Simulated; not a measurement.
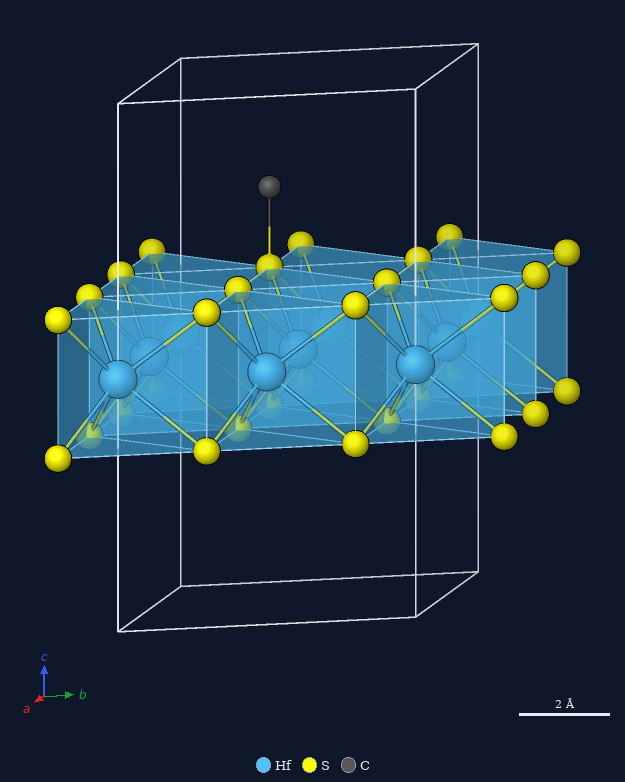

*The structure as given in the input (polyhedral view of the cell of the calculation, with the vacuum cut short, seen slightly off an axis; polyhedra are completed across the faces of the cell). An atom can appear more than once, as a periodic image.*

## Run report: Hf4CS8, geometry relaxation (part 1 of 3)

Hf4CS8 (slab, 13 atoms in the cell), computed with DFT PBE+D3(BJ), scalar-relativistic, plane waves, PAW, PAW set soft_1, spin-polarised.

The input holds or restrains some coordinates. Forces given for the steps count only the free coordinates. Figures and captions count atoms from 1; the log counts them from 0 in places.

### Input file
```yaml
crystal:
  lattice:
    - [7.0257871855, 0.0, 0.0]
    - [-3.5128935927, 6.0845101842, 0.0]
    - [0.0, 0.0, 18.6400026982]
  atoms:
    - { symbol: Hf, position: [0.0, 0.0, 0.2988197716] }
    - { symbol: Hf, position: [0.0, 0.5, 0.2988197716] }
    - { symbol: Hf, position: [0.5, 0.0, 0.2988197716] }
    - { symbol: Hf, position: [0.5, 0.5, 0.2988197716] }
    - { symbol: S, position: [0.1666666667, 0.3333333333, 0.3830472996] }
    - { symbol: S, position: [0.1666666667, 0.8333333333, 0.3830472996] }
    - { symbol: S, position: [0.6666666667, 0.3333333333, 0.3830472996] }
    - { symbol: S, position: [0.6666666667, 0.8333333333, 0.3830472996] }
    - { symbol: S, position: [0.1666666667, 0.3333333333, 0.2145922436] }
    - { symbol: S, position: [0.1666666667, 0.8333333333, 0.2145922436] }
    - { symbol: S, position: [0.6666666667, 0.3333333333, 0.2145922436] }
    - { symbol: S, position: [0.6666666667, 0.8333333333, 0.2145922436] }
    - { symbol: C, position: [0.1666666667, 0.3333333333, 0.4806867704], spin: 2.0 }
basis:
  ecutwfc: 420
kpoints:
  mp_grid: { grid: [6, 6, 1] }
hamiltonian:
  xc: pbe
  pseudopotentials: { kind: paw, paw: { folder: soft_1 } }
  dispersion: d3bj
scf:
  occupations: { method: gaussian, width: 0.05 }
output:
  forces: true
  eigenvalues: true
  populations: true
magnetization:
  spin_polarized: true
relax:
  adjacent_minimum: "off"
  f_tol: 0.025
  max_steps: 16
  constraints:
    - { sites: [0, 1, 2, 3, 4, 5, 6, 7, 8, 9, 10, 11] }
    - { sites: [12], fix: xy }
efield:
  axis: 3
  dipole_correction: true
  ramp_width: 0.04
```

Launched with:
```bash
dft run input.yaml --threads 2 --pin off --max-ram 6144MiB --backend cpu --events-out ev --progress --plain --runs-dir out
```

### Output
```
Engine: dft, x86_64-unknown-linux-gnu
Pseudopotentials: kind: paw
Pseudopotential: Hf, paw, valence charge 26, recommended cutoff 420 eV (normal), [file]
Pseudopotential: S, paw, valence charge 6, recommended cutoff 420 eV (normal), [file]
Pseudopotential: C, paw, valence charge 4, recommended cutoff 420 eV (normal), [file]
Functional definition: PBE
  parameter kappa = 0.804
  parameter beta = 0.06672455060314922
  exchange = pbe_x(kappa = kappa, mu = beta*pi^2/3)
  correlation = pbe_c(beta = beta)
Crystal: 13 atoms, lattice volume = 796.832 Å³
Basis set: ecut = 420 eV, 15537 PW (Γ), exchange–correlation on 96×96×250 points (8 copies of the dense FFT grid, shifted against one another)
Bands: 95, of which v1, the nominal top of the filled ones, is band 78 counted from 1 (77 counted from 0)
Symmetry: 6 space group operations
k-points: 7 of 36 (time reversal used)
Non-local potential: Hf, projectors of the file, l = 0: 3, l = 1: 2, l = 2: 2, l = 3: 3
Non-local potential: S, projectors of the file, l = 0: 2, l = 1: 2, l = 2: 1
Non-local potential: C, projectors of the file, l = 0: 2, l = 1: 2, l = 2: 1
PAW form: soft (Blöchl's): semilocal exchange-correlation on the pseudo side does not see the compensation charge
PAW one-centre angular grid: Hf, 590 points (default); XC on 64 Gauss nodes
PAW one-centre angular grid: S, 110 points (default); XC on 64 Gauss nodes
PAW one-centre angular grid: C, 110 points (default); XC on 64 Gauss nodes
Initial density: superposition of atomic densities (neutral atoms: chi_scale 0, normalization atom)
Starting moments: Σ|m| = 2 μB on 1 of 13 sites
Initial wavefunctions: pseudopotential atomic-orbital guess
Functional: x = pbe(κ = 0.804, μ = 0.2195149727645171), c = pbe(β = 0.06672455060314922)
SCF iter   1: F=—  HF=-70372.760573 eV  |F-HF|=—  |Δ(HF+E_count)|=         —  Δρ=1.68e-2 (↑1.51e-2 ↓1.68e-2)  dr2=1.25e1  dr2_m=1.59e-1  M=2.000 μB ∫|m|=2.097 μB  β_m=1.00  ethr=3.10e-3  p=0.000 e·Å  D=8.44e-7 V/Å  ΔV_dip=-0.00 eV  dr2_dipole=2.05e-3  V_vac-E_F(+/−)=6.33/6.33 eV  ⟨swp⟩=8.0  Hψ=6066  notcnv=0  defer=11
Mixer restart at iter 1: flushing history
efield: sawtooth ramp at fractional position 0.8276 (placed from the atoms, in the widest stretch of the axis that holds none; the zero of the levels goes with the place), width 0.0400; the density the first Hamiltonian is built on has a dipole p = 0.000 e·Å; the dipole correction subtracts the counter field D = 8.44e-7 V/Å, which shifts the + side's vacuum level by -0.00 eV against the − side's; the planar-averaged density in the ramp window peaks in size at 3.8e-6 e/Å³
preconditioner: auto → Resta (q_TF=auto, 2.079 Å⁻¹)  ε∞=2.7  [insulator: Δε(μ)=0.139 eV  Ē_g=11.291 eV  σ=0.050 eV  W_gap=0.92  n_scr=126 (ndim 8)  ℏωp=14.6 eV  f_vac=0.627  D(μ)=0.31/eV (n_scr^D=0)  ε∞_Penn≈2.7  vacuum switching on, ρ_ref=9.2e-3 e/Å³]
spin=Collinear: Resta preconditioning applied to the charge; magnetization (m = ρ↑ − ρ↓) channel mixes plain (no charge-response kernel on spin).
SCF iter   2: F=—  HF=-70370.559863 eV  |F-HF|=—  |Δ(HF+E_count)|=    2.20e0  Δρ=9.08e-3 (↑8.44e-3 ↓9.08e-3)  dr2=3.01e0  dr2_m=1.90e-2  M=2.000 μB ∫|m|=2.123 μB  β_m=1.00  ethr=3.10e-3  p=0.002 e·Å  D=5.43e-4 V/Å  ΔV_dip=-0.01 eV  dr2_dipole=4.37e-4  V_vac-E_F(+/−)=6.57/6.58 eV  ⟨swp⟩=3.0  Hψ=2328  notcnv=0  defer=153  κ⁻¹=1.0e0(r=1)
density mixer auto → broyden: gapped, with many states about μ (density of states about μ 0.52 of a free-electron gas's, 126 screened modes)
SCF iter   3: F=—  HF=-70369.919521 eV  |F-HF|=—  |Δ(HF+E_count)|=   6.40e-1  Δρ=4.62e-3 (↑4.62e-3 ↓4.55e-3)  dr2=5.97e-1  dr2_m=1.28e-3  M=2.000 μB ∫|m|=2.152 μB  β_m=1.00  ethr=1.93e-3  p=-0.018 e·Å  D=-4.01e-3 V/Å  ΔV_dip=0.07 eV  dr2_dipole=4.49e-3  V_vac-E_F(+/−)=6.50/6.42 eV  ⟨swp⟩=2.0  Hψ=2115  notcnv=0  defer=153  κ⁻¹=6.9e-2(r=2)
SCF iter   4: F=—  HF=-70369.872522 eV  |F-HF|=—  |Δ(HF+E_count)|=   4.70e-2  Δρ=2.23e-3 (↑2.23e-3 ↓2.11e-3)  dr2=1.07e-1  dr2_m=5.43e-4  M=2.000 μB ∫|m|=2.161 μB  β_m=1.00  ethr=3.83e-4  p=-0.073 e·Å  D=-1.66e-2 V/Å  ΔV_dip=0.31 eV  dr2_dipole=2.13e-4  V_vac-E_F(+/−)=6.45/6.14 eV  ⟨swp⟩=2.1  Hψ=1982  notcnv=0  defer=160  κ⁻¹=5.2e-3(r=3)
SCF iter   5: F=—  HF=-70369.885141 eV  |F-HF|=—  |Δ(HF+E_count)|=         —  Δρ=1.04e-3 (↑1.04e-3 ↓9.99e-4)  dr2=2.20e-2  dr2_m=6.28e-4  M=2.000 μB ∫|m|=2.157 μB  β_m=1.00  ethr=6.85e-5  p=-0.096 e·Å  D=-2.17e-2 V/Å  ΔV_dip=0.40 eV  dr2_dipole=2.51e-4  V_vac-E_F(+/−)=6.50/6.09 eV  ⟨swp⟩=2.4  Hψ=2137  notcnv=0  defer=160  κ⁻¹=5.2e-3(r=3)
SCF iter   6: F=—  HF=-70369.886253 eV  |F-HF|=—  |Δ(HF+E_count)|=   1.11e-3  Δρ=5.83e-4 (↑5.83e-4 ↓5.26e-4)  dr2=6.75e-3  dr2_m=1.64e-4  M=2.000 μB ∫|m|=2.157 μB  β_m=1.00  ethr=1.41e-5  p=-0.106 e·Å  D=-2.41e-2 V/Å  ΔV_dip=0.45 eV  dr2_dipole=4.52e-5  V_vac-E_F(+/−)=6.50/6.05 eV  ⟨swp⟩=2.0  Hψ=1755  notcnv=0  defer=160  κ⁻¹=4.0e-4(r=4)
SCF iter   7: F=—  HF=-70369.887463 eV  |F-HF|=—  |Δ(HF+E_count)|=         —  Δρ=2.43e-4 (↑2.43e-4 ↓2.20e-4)  dr2=1.58e-3  dr2_m=1.20e-4  M=2.000 μB ∫|m|=2.161 μB  β_m=1.00  ethr=4.33e-6  p=-0.103 e·Å  D=-2.34e-2 V/Å  ΔV_dip=0.44 eV  dr2_dipole=5.03e-5  V_vac-E_F(+/−)=6.47/6.04 eV  ⟨swp⟩=2.0  Hψ=1976  notcnv=0  defer=160  κ⁻¹=4.0e-4(r=4)
SCF iter   8: F=—  HF=-70369.887296 eV  |F-HF|=—  |Δ(HF+E_count)|=   1.67e-4  Δρ=1.11e-4 (↑1.11e-4 ↓1.10e-4)  dr2=2.63e-4  dr2_m=1.86e-5  M=2.000 μB ∫|m|=2.161 μB  β_m=1.00  ethr=1.01e-6  p=-0.106 e·Å  D=-2.40e-2 V/Å  ΔV_dip=0.45 eV  dr2_dipole=7.96e-6  V_vac-E_F(+/−)=6.48/6.03 eV  ⟨swp⟩=2.0  Hψ=1786  notcnv=0  defer=160  κ⁻¹=3.2e-5(r=5)
SCF iter   9: F=—  HF=-70369.887681 eV  |F-HF|=—  |Δ(HF+E_count)|=   3.85e-4  Δρ=5.66e-5 (↑5.66e-5 ↓5.55e-5)  dr2=8.63e-5  dr2_m=3.47e-7  M=2.000 μB ∫|m|=2.161 μB  β_m=1.00  ethr=1.68e-7  p=-0.107 e·Å  D=-2.44e-2 V/Å  ΔV_dip=0.45 eV  dr2_dipole=2.81e-7  V_vac-E_F(+/−)=6.48/6.03 eV  ⟨swp⟩=2.0  Hψ=2126  notcnv=0  defer=160  κ⁻¹=4.2e-6(r=6)
SCF iter  10: F=—  HF=-70369.887939 eV  |F-HF|=—  |Δ(HF+E_count)|=   2.57e-4  Δρ=3.08e-5 (↑3.08e-5 ↓3.05e-5)  dr2=2.08e-5  dr2_m=2.60e-7  M=2.000 μB ∫|m|=2.161 μB  β_m=1.00  ethr=5.53e-8  p=-0.108 e·Å  D=-2.45e-2 V/Å  ΔV_dip=0.46 eV  dr2_dipole=7.33e-8  V_vac-E_F(+/−)=6.48/6.02 eV  ⟨swp⟩=2.6  Hψ=2583  notcnv=0  defer=160  κ⁻¹=9.2e-7(r=7)
SCF iter  11: F=—  HF=-70369.888022 eV  |F-HF|=—  |Δ(HF+E_count)|=   8.33e-5  Δρ=1.20e-5 (↑1.19e-5 ↓1.20e-5)  dr2=3.91e-6  dr2_m=4.58e-8  M=2.000 μB ∫|m|=2.161 μB  β_m=1.00  ethr=1.33e-8  p=-0.108 e·Å  D=-2.46e-2 V/Å  ΔV_dip=0.46 eV  dr2_dipole=2.91e-8  V_vac-E_F(+/−)=6.48/6.02 eV  ⟨swp⟩=2.1  Hψ=2360  notcnv=0  defer=160  κ⁻¹=1.4e-7(r=8)
SCF iter  12: F=—  HF=-70369.888027 eV  |F-HF|=—  |Δ(HF+E_count)|=   5.03e-6  Δρ=1.42e-5 (↑1.42e-5 ↓6.05e-6)  dr2=6.39e-6  dr2_m=3.41e-7  M=2.000 μB ∫|m|=2.161 μB  β_m=1.00  ethr=2.51e-9  p=-0.108 e·Å  D=-2.46e-2 V/Å  ΔV_dip=0.46 eV  dr2_dipole=1.48e-6  V_vac-E_F(+/−)=6.48/6.02 eV  ⟨swp⟩=13.1  Hψ=7080  notcnv=0  κ⁻¹=5.3e-7(r=8)
SCF iter  13: F=-70369.888025 eV  HF=-70369.888027 eV  |F-HF|=1.66e-6  |Δ(HF+E_count)|=   7.43e-8  Δρ=7.20e-6 (↑7.20e-6 ↓3.74e-6)  dr2=1.64e-6  dr2_m=8.60e-8  M=2.000 μB ∫|m|=2.161 μB  ethr=2.51e-9  p=-0.108 e·Å  D=-2.46e-2 V/Å  ΔV_dip=0.46 eV  dr2_dipole=3.76e-7  V_vac-E_F(+/−)=6.48/6.02 eV  ⟨swp⟩=3.0  Hψ=2787  notcnv=0
SCF 1 converged in 13 iterations: F = -70369.888025 eV  dr2 = 1.64e-6
  greatest PAW one-centre occupation: 0.999 electrons in one spin orbital (limit 2), on the Hf atom at site 2 (counted from 0), in its partial waves of l = 0
relax step   1: F+E_penalty+E_count = -70369.88802525 eV  Δ(F+E_penalty+E_count) = +0.000e0 eV  max|allowed force component| = 1.700e0 eV/Å  Δτ_max = 0.0000 Å  (13 SCF iters, dr2 threshold 1.56e-5 eV, accepted)
Initial density: handed on by an earlier stage of this run
Starting moments: Σ|m| = 2 μB on 1 of 13 sites; this step starts from the density that it was given
Initial wavefunctions: those handed on with the density
iter 1 solved again at ethr=6.26e-6 eV; its pass at ethr=3.10e-3 eV (dr2=9.77e-3 eV) is discarded
SCF iter   1: F=—  HF=-70369.938301 eV  |F-HF|=—  |Δ(HF+E_count)|=         —  Δρ=1.07e-3 (↑6.07e-4 ↓1.07e-3)  dr2=9.73e-3  dr2_m=3.18e-3  M=2.000 μB ∫|m|=2.161 μB  β_m=1.00  ethr=6.26e-6  p=-0.108 e·Å  D=-2.46e-2 V/Å  ΔV_dip=0.46 eV  dr2_dipole=7.95e-6  V_vac-E_F(+/−)=6.48/6.02 eV  ⟨swp⟩=2.9  Hψ=4205  notcnv=0  defer=114
efield: sawtooth ramp at fractional position 0.8276 (handed on by an earlier solve), width 0.0400; the density the first Hamiltonian is built on has a dipole p = -0.108 e·Å; the dipole correction subtracts the counter field D = -2.46e-2 V/Å, which shifts the + side's vacuum level by +0.46 eV against the − side's; the planar-averaged density in the ramp window peaks in size at 3.9e-6 e/Å³
preconditioner: auto → Resta (q_TF=auto, 2.079 Å⁻¹)  ε∞=2.6  [insulator: Δε(μ)=0.224 eV  Ē_g=11.421 eV  σ=0.050 eV  W_gap=1.00  n_scr=126 (ndim 8)  ℏωp=14.6 eV  f_vac=0.638  D(μ)=0.01/eV (n_scr^D=0)  ε∞_Penn≈2.6  vacuum switching on, ρ_ref=9.5e-3 e/Å³]
spin=Collinear: Resta preconditioning applied to the charge; magnetization (m = ρ↑ − ρ↓) channel mixes plain (no charge-response kernel on spin).
SCF iter   2: F=—  HF=-70369.948855 eV  |F-HF|=—  |Δ(HF+E_count)|=   1.06e-2  Δρ=4.49e-4 (↑3.22e-4 ↓4.49e-4)  dr2=3.00e-3  dr2_m=1.96e-4  M=2.000 μB ∫|m|=2.160 μB  β_m=1.00  ethr=6.24e-6  p=-0.108 e·Å  D=-2.46e-2 V/Å  ΔV_dip=0.46 eV  dr2_dipole=3.93e-6  V_vac-E_F(+/−)=6.48/6.02 eV  ⟨swp⟩=2.0  Hψ=2245  notcnv=0  defer=115  κ⁻¹=1.0e0(r=1)
density mixer auto → broyden: gapped, with many states about μ (density of states about μ 0.54 of a free-electron gas's, 126 screened modes)
SCF iter   3: F=—  HF=-70369.950568 eV  |F-HF|=—  |Δ(HF+E_count)|=   1.71e-3  Δρ=2.10e-4 (↑2.10e-4 ↓1.71e-4)  dr2=6.87e-4  dr2_m=2.79e-5  M=2.000 μB ∫|m|=2.161 μB  β_m=1.00  ethr=1.92e-6  p=-0.107 e·Å  D=-2.44e-2 V/Å  ΔV_dip=0.45 eV  dr2_dipole=2.87e-5  V_vac-E_F(+/−)=6.48/6.03 eV  ⟨swp⟩=2.5  Hψ=2188  notcnv=0  defer=119  κ⁻¹=1.4e-1(r=2)
SCF iter   4: F=—  HF=-70369.951220 eV  |F-HF|=—  |Δ(HF+E_count)|=   6.52e-4  Δρ=1.31e-4 (↑1.31e-4 ↓1.00e-4)  dr2=2.67e-4  dr2_m=2.01e-5  M=2.000 μB ∫|m|=2.162 μB  β_m=1.00  ethr=4.40e-7  p=-0.110 e·Å  D=-2.49e-2 V/Å  ΔV_dip=0.46 eV  dr2_dipole=7.24e-6  V_vac-E_F(+/−)=6.49/6.03 eV  ⟨swp⟩=2.0  Hψ=2188  notcnv=0  defer=121  κ⁻¹=2.8e-2(r=3)
SCF iter   5: F=—  HF=-70369.951632 eV  |F-HF|=—  |Δ(HF+E_count)|=   4.12e-4  Δρ=5.80e-5 (↑5.80e-5 ↓5.05e-5)  dr2=8.36e-5  dr2_m=1.31e-6  M=2.000 μB ∫|m|=2.162 μB  β_m=1.00  ethr=1.71e-7  p=-0.112 e·Å  D=-2.53e-2 V/Å  ΔV_dip=0.47 eV  dr2_dipole=7.97e-6  V_vac-E_F(+/−)=6.50/6.03 eV  ⟨swp⟩=2.4  Hψ=2200  notcnv=0  defer=122  κ⁻¹=8.9e-3(r=4)
SCF iter   6: F=—  HF=-70369.951799 eV  |F-HF|=—  |Δ(HF+E_count)|=   1.67e-4  Δρ=2.63e-5 (↑2.63e-5 ↓2.50e-5)  dr2=2.15e-5  dr2_m=3.77e-7  M=2.000 μB ∫|m|=2.162 μB  β_m=1.00  ethr=5.36e-8  p=-0.114 e·Å  D=-2.58e-2 V/Å  ΔV_dip=0.48 eV  dr2_dipole=1.24e-6  V_vac-E_F(+/−)=6.51/6.02 eV  ⟨swp⟩=11.2  Hψ=6656  notcnv=0  κ⁻¹=2.6e-3(r=5)
SCF iter   7: F=-70369.951780 eV  HF=-70369.951799 eV  |F-HF|=1.88e-5  |Δ(HF+E_count)|=   2.28e-7  Δρ=2.24e-5 (↑2.24e-5 ↓1.51e-5)  dr2=1.98e-5  dr2_m=7.57e-7  M=2.000 μB ∫|m|=2.162 μB  ethr=1.38e-8  p=-0.113 e·Å  D=-2.58e-2 V/Å  ΔV_dip=0.48 eV  dr2_dipole=3.93e-6  V_vac-E_F(+/−)=6.51/6.02 eV  ⟨swp⟩=3.7  Hψ=4560  notcnv=0
SCF 2 converged in 7 iterations: F = -70369.951780 eV  dr2 = 1.98e-5
relax step   2: F+E_penalty+E_count = -70369.95178009 eV  Δ(F+E_penalty+E_count) = -6.375e-2 eV  max|allowed force component| = 1.335e0 eV/Å  Δτ_max = 0.0418 Å  (7 SCF iters, dr2 threshold 1.00e-4 eV, accepted)
```

Cost: a run of the PBE+D3(BJ) relaxation behind this (13 atoms in its input) took 78 s on 2 threads of AMD EPYC 9R45 (Zen 5), with a peak memory of 1.8 GiB. The host was shared, and the program was a development build.
